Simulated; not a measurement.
# Sr on Ir(111): change of the work function

Aim: the work function of Ir(111) at several coverages of Sr (fcc site), and the dipole that each adsorbate carries.

Main program and level: unnamed code; plane-wave DFT, PBE, built-in PAW, in the first sound run; inputs show where later runs differ.

## Step 1: The structure

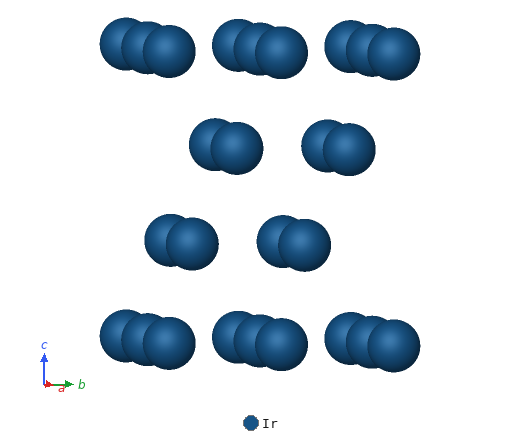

The cell as given, from the side, with the c axis up (iridium blue). 2×2×1 cells are drawn. Some periodic images of atoms are drawn too.

The cell holds 4 atoms: 4 Ir. Cell: a = 2.715 Å, b = 2.715 Å, c = 24.651 Å, α = 90.0°, β = 90.0°, γ = 60.0°. Vacuum lies along c.

## Step 2: The clean slab

The bare slab comes first, as the zero from which every change is counted. The two lowest layers are held at bulk places and the upper ones relax. The dipole correction removes the false field that a one-sided slab makes across the periodic vacuum, so each face gets a flat vacuum level of its own.

input.yaml reads:

```yaml
crystal:
  lattice:
    - [2.7152900398, 0.0, 0.0]
    - [1.3576450199, 2.3515101531, 0.0]
    - [0.0, 0.0, 24.6510751011]
  atoms:
    - { symbol: Ir, position: [0.0, 0.0, 0.3650956383] }
    - { symbol: Ir, position: [0.3333333333, 0.3333333333, 0.4550318794] }
    - { symbol: Ir, position: [0.6666666667, 0.6666666667, 0.5449681206] }
    - { symbol: Ir, position: [0.0, 0.0, 0.6349043617] }
kpoints:
  mp_grid: { grid: [13, 13, 1] }
hamiltonian:
  xc: pbe
scf:
  occupations: { method: fermi_dirac, width: 0.1 }
  convergence: { dr2_threshold: 1.0e-08 }
efield:
  axis: 3
  dipole_correction: true
  ramp_position: 0.97
  ramp_width: 0.06
relax:
  f_tol: 0.02
  max_steps: 60
  constraints: [{ sites: [0, 1] }]
output:
  write_potential: true
  write_density: true
  volumetric_format: npy
```

On the command line:

```console
$ dft run input.yaml --threads 4 --pin off --max-ram 12288MiB --backend cpu --events-out ev --progress --plain --runs-dir out
```

Numbers of over 12 decimals in the logs are rounded to 6 here.

The log of the run:

```text
Engine: dft, aarch64-unknown-linux-gnu
Pseudopotentials: kind: paw
Pseudopotential: Ir, paw, valence charge 17, recommended cutoff 420 eV (normal), Ir.paw
Functional definition: PBE
  parameter kappa = 0.804
  parameter beta = 0.066725
  exchange = pbe_x(kappa = kappa, mu = beta*pi^2/3)
  correlation = pbe_c(beta = beta)
Crystal: 4 atoms, lattice volume = 157.398 Å³
Basis set: ecut = 420 eV, 3101 PW (Γ), exchange–correlation on 40×40×360 points (8 copies of the dense FFT grid, shifted against one another)
Bands: 41, of which v1, the nominal top of the filled ones, is band 34 counted from 1 (33 counted from 0)
Symmetry: 6 space group operations
k-points: 21 of 169 (time reversal used)
Non-local potential: Ir, projectors of the file, l = 0: 3, l = 1: 2, l = 2: 2, l = 3: 1
PAW form: soft (Blöchl's): semilocal exchange-correlation on the pseudo side does not see the compensation charge
PAW one-centre angular grid: Ir, 590 points (default); XC on 64 Gauss nodes
Initial density: superposition of atomic densities (neutral atoms: chi_scale 0, normalization atom), corrected by the library's trained network
Initial wavefunctions: pseudopotential atomic-orbital guess
Functional: x = pbe(κ = 0.804, μ = 0.219515), c = pbe(β = 0.066725)
SCF iter   1: F=—  HF=-47739.526594 eV  |F-HF|=—  |Δ(HF+E_count)|=         —  Δρ=7.51e-3  dr2=5.66e-1  ethr=1.77e-3  p=0.000 e·Å  D=9.34e-15 V/Å  ΔV_dip=-0.00 eV  dr2_dipole=1.02e-7  V_vac-E_F(+/−)=5.19/5.19 eV  ⟨swp⟩=7.9  Hψ=3938  notcnv=0  defer=2
efield: sawtooth ramp at fractional position 0.9700 (set: `efield.ramp_position`, or a place that a band, a saddle search or an elastic batch's reference lends), width 0.0600; the density the first Hamiltonian is built on has a dipole p = 0.000 e·Å; the dipole correction subtracts the counter field D = 9.34e-15 V/Å, which shifts the + side's vacuum level by -0.00 eV against the − side's; the planar-averaged density in the ramp window peaks in size at 1.1e-5 e/Å³
preconditioner: auto → LDOS  [metal: Δε(μ)=0.042 eV  Ē_g=6.292 eV  σ=0.100 eV  W_gap=0.10  n_scr=18 (ndim 8)  ℏωp=17.8 eV  f_vac=0.579  D(μ)=4.60/eV (n_scr^D=18)  β→1.0]
SCF iter   2: F=—  HF=-47739.515325 eV  |F-HF|=—  |Δ(HF+E_count)|=   1.13e-2  Δρ=2.57e-3  dr2=8.39e-3  ethr=8.32e-4  p=0.000 e·Å  D=1.37e-5 V/Å  ΔV_dip=-0.00 eV  dr2_dipole=2.16e-7  V_vac-E_F(+/−)=5.44/5.44 eV  ⟨swp⟩=1.9  Hψ=1062  notcnv=0  defer=4
SCF iter   3: F=—  HF=-47739.513470 eV  |F-HF|=—  |Δ(HF+E_count)|=   1.85e-3  Δρ=1.49e-3  dr2=3.43e-3  ethr=1.23e-5  p=-0.000 e·Å  D=-2.65e-6 V/Å  ΔV_dip=0.00 eV  dr2_dipole=3.88e-10  V_vac-E_F(+/−)=5.51/5.51 eV  ⟨swp⟩=3.8  Hψ=2061  notcnv=0  defer=4
SCF iter   4: F=—  HF=-47739.512663 eV  |F-HF|=—  |Δ(HF+E_count)|=   8.07e-4  Δρ=1.24e-4  dr2=7.13e-5  ethr=5.04e-6  p=-0.000 e·Å  D=-1.67e-6 V/Å  ΔV_dip=0.00 eV  dr2_dipole=1.77e-15  V_vac-E_F(+/−)=5.49/5.49 eV  ⟨swp⟩=2.0  Hψ=1225  notcnv=0  defer=4
SCF iter   5: F=—  HF=-47739.512668 eV  |F-HF|=—  |Δ(HF+E_count)|=   4.75e-6  Δρ=4.36e-5  dr2=6.31e-6  ethr=1.05e-7  p=-0.000 e·Å  D=-1.12e-6 V/Å  ΔV_dip=0.00 eV  dr2_dipole=3.65e-11  V_vac-E_F(+/−)=5.50/5.50 eV  ⟨swp⟩=3.2  Hψ=1756  notcnv=0  defer=4
SCF iter   6: F=—  HF=-47739.512651 eV  |F-HF|=—  |Δ(HF+E_count)|=   1.64e-5  Δρ=1.70e-5  dr2=6.61e-7  ethr=9.29e-9  p=-0.000 e·Å  D=-6.19e-7 V/Å  ΔV_dip=0.00 eV  dr2_dipole=3.66e-11  V_vac-E_F(+/−)=5.50/5.50 eV  ⟨swp⟩=2.1  Hψ=1289  notcnv=0  defer=4
SCF iter   7: F=—  HF=-47739.512652 eV  |F-HF|=—  |Δ(HF+E_count)|=   4.14e-7  Δρ=8.10e-6  dr2=3.55e-7  ethr=9.73e-10  p=-0.000 e·Å  D=-3.32e-7 V/Å  ΔV_dip=0.00 eV  dr2_dipole=6.57e-12  V_vac-E_F(+/−)=5.50/5.50 eV  ⟨swp⟩=3.2  Hψ=1814  notcnv=0  defer=4
SCF iter   8: F=—  HF=-47739.512652 eV  |F-HF|=—  |Δ(HF+E_count)|=   5.26e-8  Δρ=2.36e-6  dr2=1.71e-8  ethr=5.22e-10  p=-0.000 e·Å  D=-1.37e-7 V/Å  ΔV_dip=0.00 eV  dr2_dipole=1.81e-13  V_vac-E_F(+/−)=5.50/5.50 eV  ⟨swp⟩=2.0  Hψ=1235  notcnv=0  defer=4
SCF iter   9: F=-47739.512652 eV  HF=-47739.512652 eV  |F-HF|=6.59e-9  |Δ(HF+E_count)|=   5.80e-8  Δρ=4.69e-7  dr2=3.18e-10  ethr=1.47e-11  p=-0.000 e·Å  D=-2.96e-8 V/Å  ΔV_dip=0.00 eV  dr2_dipole=9.20e-14  V_vac-E_F(+/−)=5.50/5.50 eV  ⟨swp⟩=11.0  Hψ=6484  notcnv=0
SCF 1 converged in 9 iterations: F = -47739.512652 eV  dr2 = 3.18e-10
  greatest PAW one-centre occupation: 1.000 electrons in one spin orbital (limit 2), on the Ir atom at site 2 (counted from 0), in its partial waves of l = 0
relax step   1: F+E_penalty+E_count = -47739.51265183 eV  Δ(F+E_penalty+E_count) = +0.000e0 eV  max|allowed force component| = 1.219e-1 eV/Å  Δτ_max = 0.0000 Å  (9 SCF iters, accepted)
Initial density: handed on by an earlier stage of this run
Initial wavefunctions: those handed on with the density
iter 1 solved again at ethr=1.31e-4 eV; its pass at ethr=3.10e-3 eV (dr2=8.94e-2 eV) is discarded
SCF iter   1: F=—  HF=-47739.513432 eV  |F-HF|=—  |Δ(HF+E_count)|=         —  Δρ=2.33e-3  dr2=8.23e-2  ethr=1.31e-4  p=-0.000 e·Å  D=-2.95e-7 V/Å  ΔV_dip=0.00 eV  dr2_dipole=3.34e-2  V_vac-E_F(+/−)=5.49/5.49 eV  ⟨swp⟩=1.8  Hψ=2480  notcnv=0  defer=4
efield: sawtooth ramp at fractional position 0.9700 (set: `efield.ramp_position`, or a place that a band, a saddle search or an elastic batch's reference lends), width 0.0600; the density the first Hamiltonian is built on has a dipole p = -0.000 e·Å; the dipole correction subtracts the counter field D = -2.95e-7 V/Å, which shifts the + side's vacuum level by +0.00 eV against the − side's; the planar-averaged density in the ramp window peaks in size at 2.7e-6 e/Å³
preconditioner: auto → LDOS  [metal: Δε(μ)=0.064 eV  Ē_g=6.335 eV  σ=0.100 eV  W_gap=0.16  n_scr=18 (ndim 8)  ℏωp=17.8 eV  f_vac=0.582  D(μ)=4.81/eV (n_scr^D=18)  β→1.0]
SCF iter   2: F=—  HF=-47739.512638 eV  |F-HF|=—  |Δ(HF+E_count)|=   7.94e-4  Δρ=8.56e-4  dr2=2.51e-3  ethr=1.21e-4  p=0.001 e·Å  D=1.72e-3 V/Å  ΔV_dip=-0.04 eV  dr2_dipole=1.53e-4  V_vac-E_F(+/−)=5.46/5.51 eV  ⟨swp⟩=1.9  Hψ=1005  notcnv=0  defer=4
SCF iter   3: F=—  HF=-47739.511946 eV  |F-HF|=—  |Δ(HF+E_count)|=   6.91e-4  Δρ=4.97e-4  dr2=1.69e-3  ethr=3.69e-6  p=0.000 e·Å  D=4.83e-4 V/Å  ΔV_dip=-0.01 eV  dr2_dipole=1.76e-5  V_vac-E_F(+/−)=5.49/5.50 eV  ⟨swp⟩=3.1  Hψ=1904  notcnv=0  defer=4
SCF iter   4: F=—  HF=-47739.511632 eV  |F-HF|=—  |Δ(HF+E_count)|=   3.15e-4  Δρ=7.92e-5  dr2=3.46e-5  ethr=2.49e-6  p=0.001 e·Å  D=8.30e-4 V/Å  ΔV_dip=-0.02 eV  dr2_dipole=6.05e-7  V_vac-E_F(+/−)=5.48/5.50 eV  ⟨swp⟩=2.0  Hψ=1244  notcnv=0  defer=4
SCF iter   5: F=—  HF=-47739.511641 eV  |F-HF|=—  |Δ(HF+E_count)|=   9.68e-6  Δρ=4.03e-5  dr2=6.57e-6  ethr=5.09e-8  p=0.001 e·Å  D=7.62e-4 V/Å  ΔV_dip=-0.02 eV  dr2_dipole=1.28e-7  V_vac-E_F(+/−)=5.48/5.50 eV  ⟨swp⟩=2.8  Hψ=1555  notcnv=0  defer=4
SCF iter   6: F=—  HF=-47739.511629 eV  |F-HF|=—  |Δ(HF+E_count)|=   1.23e-5  Δρ=1.01e-5  dr2=3.28e-7  ethr=9.66e-9  p=0.001 e·Å  D=7.06e-4 V/Å  ΔV_dip=-0.02 eV  dr2_dipole=9.81e-9  V_vac-E_F(+/−)=5.49/5.50 eV  ⟨swp⟩=2.1  Hψ=1286  notcnv=0  defer=4
SCF iter   7: F=—  HF=-47739.511629 eV  |F-HF|=—  |Δ(HF+E_count)|=   2.33e-7  Δρ=3.75e-6  dr2=2.55e-8  ethr=4.83e-10  p=0.001 e·Å  D=6.88e-4 V/Å  ΔV_dip=-0.02 eV  dr2_dipole=4.52e-11  V_vac-E_F(+/−)=5.49/5.50 eV  ⟨swp⟩=2.9  Hψ=1531  notcnv=0  defer=4
SCF iter   8: F=-47739.511629 eV  HF=-47739.511629 eV  |F-HF|=3.09e-9  |Δ(HF+E_count)|=   8.26e-8  Δρ=9.43e-7  dr2=5.51e-9  ethr=1.47e-11  p=0.001 e·Å  D=6.76e-4 V/Å  ΔV_dip=-0.02 eV  dr2_dipole=4.14e-10  V_vac-E_F(+/−)=5.49/5.50 eV  ⟨swp⟩=10.9  Hψ=6505  notcnv=0
SCF 2 converged in 8 iterations: F = -47739.511629 eV  dr2 = 5.51e-9
relax step   2: F+E_penalty+E_count = -47739.51162918 eV  Δ(F+E_penalty+E_count) = +1.023e-3 eV  max|allowed force component| = 1.867e-1 eV/Å  Δτ_max = 0.0364 Å  (8 SCF iters, rejected (line search))
SCF iter   1: F=—  HF=-47739.514131 eV  |F-HF|=—  |Δ(HF+E_count)|=         —  Δρ=1.44e-3  dr2=3.02e-2  ethr=4.57e-4  p=0.001 e·Å  D=6.76e-4 V/Å  ΔV_dip=-0.02 eV  dr2_dipole=1.21e-2  V_vac-E_F(+/−)=5.49/5.51 eV  ⟨swp⟩=2.8  Hψ=1456  notcnv=0  defer=4
efield: sawtooth ramp at fractional position 0.9700 (set: `efield.ramp_position`, or a place that a band, a saddle search or an elastic batch's reference lends), width 0.0600; the density the first Hamiltonian is built on has a dipole p = 0.001 e·Å; the dipole correction subtracts the counter field D = 6.76e-4 V/Å, which shifts the + side's vacuum level by -0.02 eV against the − side's; the planar-averaged density in the ramp window peaks in size at 2.3e-6 e/Å³
preconditioner: auto → LDOS  [metal: Δε(μ)=0.061 eV  Ē_g=6.309 eV  σ=0.100 eV  W_gap=0.15  n_scr=18 (ndim 8)  ℏωp=17.8 eV  f_vac=0.581  D(μ)=4.80/eV (n_scr^D=18)  β→1.0]
SCF iter   2: F=—  HF=-47739.513781 eV  |F-HF|=—  |Δ(HF+E_count)|=   3.49e-4  Δρ=5.16e-4  dr2=8.42e-4  ethr=4.44e-5  p=-0.000 e·Å  D=-1.42e-4 V/Å  ΔV_dip=0.00 eV  dr2_dipole=2.34e-5  V_vac-E_F(+/−)=5.50/5.50 eV  ⟨swp⟩=2.0  Hψ=1161  notcnv=0  defer=4
SCF iter   3: F=—  HF=-47739.513550 eV  |F-HF|=—  |Δ(HF+E_count)|=   2.31e-4  Δρ=3.27e-4  dr2=7.04e-4  ethr=1.24e-6  p=0.000 e·Å  D=4.46e-4 V/Å  ΔV_dip=-0.01 eV  dr2_dipole=7.87e-6  V_vac-E_F(+/−)=5.49/5.50 eV  ⟨swp⟩=3.0  Hψ=1916  notcnv=0  defer=4
SCF iter   4: F=—  HF=-47739.513424 eV  |F-HF|=—  |Δ(HF+E_count)|=   1.26e-4  Δρ=4.95e-5  dr2=1.22e-5  ethr=1.04e-6  p=0.000 e·Å  D=2.20e-4 V/Å  ΔV_dip=-0.01 eV  dr2_dipole=2.18e-8  V_vac-E_F(+/−)=5.50/5.50 eV  ⟨swp⟩=2.0  Hψ=1254  notcnv=0  defer=4
SCF iter   5: F=—  HF=-47739.513410 eV  |F-HF|=—  |Δ(HF+E_count)|=   1.42e-5  Δρ=2.37e-5  dr2=2.40e-6  ethr=1.79e-8  p=0.000 e·Å  D=2.48e-4 V/Å  ΔV_dip=-0.01 eV  dr2_dipole=4.33e-8  V_vac-E_F(+/−)=5.50/5.50 eV  ⟨swp⟩=3.0  Hψ=1607  notcnv=0  defer=4
SCF iter   6: F=—  HF=-47739.513410 eV  |F-HF|=—  |Δ(HF+E_count)|=   4.10e-7  Δρ=6.18e-6  dr2=1.65e-7  ethr=3.53e-9  p=0.000 e·Å  D=2.70e-4 V/Å  ΔV_dip=-0.01 eV  dr2_dipole=6.32e-12  V_vac-E_F(+/−)=5.50/5.50 eV  ⟨swp⟩=2.0  Hψ=1237  notcnv=0  defer=4
SCF iter   7: F=-47739.513410 eV  HF=-47739.513410 eV  |F-HF|=3.38e-8  |Δ(HF+E_count)|=   1.10e-7  Δρ=2.28e-6  dr2=8.01e-9  ethr=1.47e-11  p=0.000 e·Å  D=2.76e-4 V/Å  ΔV_dip=-0.01 eV  dr2_dipole=2.63e-11  V_vac-E_F(+/−)=5.50/5.50 eV  ⟨swp⟩=9.6  Hψ=7465  notcnv=0
SCF 3 converged in 7 iterations: F = -47739.513410 eV  dr2 = 8.01e-9
relax step   3: F+E_penalty+E_count = -47739.51341019 eV  Δ(F+E_penalty+E_count) = -7.584e-4 eV  max|allowed force component| = 2.249e-3 eV/Å  Δτ_max = 0.0142 Å  (7 SCF iters, accepted)
NSCF: frozen V_eff on 21 k-points
the band table was solved once a step of the walk had ended and its energy, with any forces and stress, was formed, with the checks that follow a solve (4188 applications of the Hamiltonian). They found nothing against the state; the energy, forces and stress were not computed again (output.eigenvalues in the input reference)
WARN: The input density's exchange-correlation potential varies sharply where the density is thin. Do not read a vacuum level from v_tot or v_xc, or from such a field of the output density. On a cell that repeats whose density bears no net charge and no dipole along the vacuum's axis use v_es (v_loc + v_h of the components); under efield.dipole_correction with no amplitude use v_es + v_field, which holds any external [...]
SCF converged after 7 iterations
Free energy (F): -47739.513410 eV
Harris-Foulkes:  -47739.513410 eV  (|F-HF|=3.38e-8)
Internal energy: -47739.356652 eV  (E = F + TS)
E sigma→0 (E₀):  -47739.435031 eV
Entropy (-TS):   -0.156758 eV (-39.190 meV/atom)
Fermi energy:    5.732426 eV
Dipole field:    D = 0.000269 V/Å  (p = 0.000234 e·Å, saw-weighted, corrected)
Work function:   Φ+ = 5.4952 eV   Φ− = 5.5018 eV
Levels:          The Fermi level and band energies are counted from a zero that moves with the ramp; work functions are not
--- Per-component energies (eV) ---
  E_band       = -1671.883493
  E_kinetic    = 2486.273296
  E_local      = -117396.036937  (includes V_loc(G=0)·N_el)
  E_nonlocal   = 291.673153
  E_hartree    = 57534.790507
  E_xc         = -1068.594072
  E_vxc        = -1195.853088  (∫ρ·V_xc dr)
  E_paw        = -36893.580824  (= ΣΔE_a)
  E_vpaw       = -927.511901  (= ΣTr[D̂ρ^β])
  E_aug_tail   = 0.000219  (compensation charges beyond the density's cutoff)
  E_efield     = 0.000000  (sawtooth field / dipole correction)
  E_vefield    = 0.000076  (∫n·V_field dr)
  E_ewald      = 47306.118006
  E_smearing   = -0.156758  (= −TS)
  E_closure    = 0.000000  (closes the sum)
  Σ components = -47739.513410   (vs F -47739.513410, Δ=0.00e0)
--- Forces (eV/Å), atoms counted from 1 ---
  atom   1  Ir     0.00000000    -0.00000000     0.11581575
  atom   2  Ir     0.00000000    -0.00000000    -0.11803108
  atom   3  Ir     0.00000000     0.00000000    -0.00003717
  atom   4  Ir     0.00000000     0.00000000     0.00224876
  max |Σ_I F_I| component: 3.74e-6 eV/Å
--- Band table (eV; the first three rows and the last of 21) ---
  k-point 0: bands = [... 30 lower, 2.8529, 4.5433, 4.5433, 4.9120, 4.9120, 5.0242, 5.8655, 5.8655, ... 3 higher]
  k-point 1: bands = [... 30 lower, 3.0271, 4.3391, 4.3957, 4.4611, 4.9328, 4.9567, 5.2780, 5.8642, ... 3 higher]
  k-point 2: bands = [... 30 lower, 3.5191, 3.7535, 3.9292, 4.2812, 4.4987, 4.9713, 5.7164, 5.8571, ... 3 higher]
  k-point 20: bands = [... 30 lower, 4.4282, 4.4427, 5.4788, 6.0284, 6.1730, 6.4038, 10.6295, 11.7489, ... 3 higher]
--- Relaxed structure (3 steps of the walk, 2 accepted, 0 SCFs on fresh bases) ---
  F+E_penalty+E_count = -47739.51341019 eV   max|allowed force component| = 2.249e-3 eV/Å
  atoms:
    - { symbol: Ir, position: [0.0, 0.0, 0.365096] }
    - { symbol: Ir, position: [0.333333, 0.333333, 0.4550318794] }
    - { symbol: Ir, position: [0.666667, 0.666667, 0.544868] }
    - { symbol: Ir, position: [-6.727098735211761e-19, 0, 0.634326] }
```

Elapsed: 12 s, on 4 threads of Arm Neoverse V1, shared host; peak memory 0.47 GiB; 45 s of CPU time.

The steps of the relaxation:

| step | energy less that of the first step (eV) | largest force component (eV/Å) |
| --- | --- | --- |
| 1 | 0.0000 | 0.1219 |
| 2 | 0.0010 | 0.1867 |
| 3 | -0.0008 | 0.0022 |

Relaxation step 2 was tried and not accepted.

The run keeps the 6 symmetry operations that it works with, so distortions that break them were not tested.

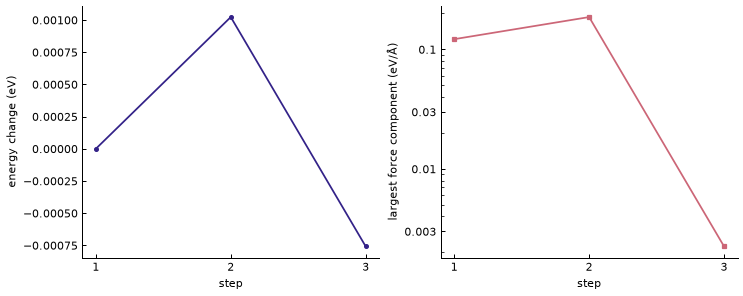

Energy and largest force along the relaxation.

The atoms that moved most (Å):

| atom | dx | dy | dz | length |
| --- | --- | --- | --- | --- |
| Ir4 | 0.000 | 0.000 | -0.014 | 0.014 |

This step gave:

```yaml
energy_at_zero_smearing: -47739.4350 eV
work_function_upper_face: 5.495 eV
dipole_along_the_normal: 2.34e-4 e·Å
```

Running mean over 2.217 Å of the planar mean; the ramp of the sawtooth is left out. Table of electron's electrostatic potential energy less the Fermi level by z:

| z (Å) | electron's electrostatic potential energy less the Fermi level (eV) |
| --- | --- |
| 4 | 5.50 |
| 5 | 5.50 |
| 6 | 5.43 |
| 7 | 4.28 |
| 8 | -5.47 |
| 9 | -12.7 |
| 10 | -13.3 |
| 11 | -13.5 |
| 12 | -13.6 |
| 13 | -13.6 |
| 14 | -13.6 |
| 15 | -13.3 |
| 16 | -11.7 |
| 17 | -0.758 |
| 18 | 5.05 |
| 19 | 5.47 |
| 20 | 5.49 |
| 21 | 5.50 |

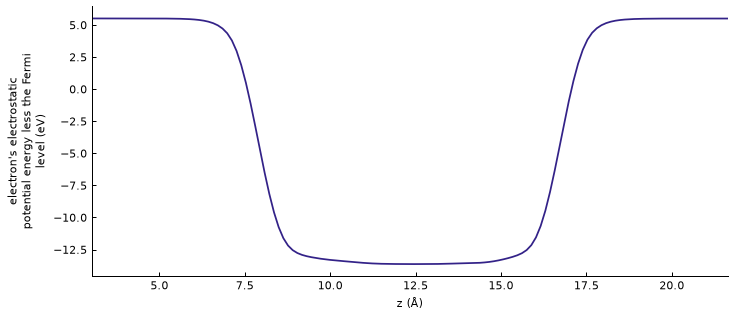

Electron's electrostatic potential energy less the Fermi level against z.

The relaxation took 3 steps and lowered the energy by 7.6e-4 eV; the largest force on the free atoms ends at 0.0022 eV/Å.

The work function of the upper face is 5.50 eV.

[end of part 1 of 6]

[Logs are printed without paths, hosts, clocks, repeated set-up lines and the standing remarks that a program may print on its own settings, such as how far it seeks lower states.]

[Hosts, paths, dates, database ids (printed as entryN), source tags and the programs' standing remarks are cut or masked in the printed files.]

[Maps of the electrostatic potential energy from the program leave out the sawtooth potential of an applied field or a dipole correction, so their vacuum need not be flat; planar profiles and work functions include it.]
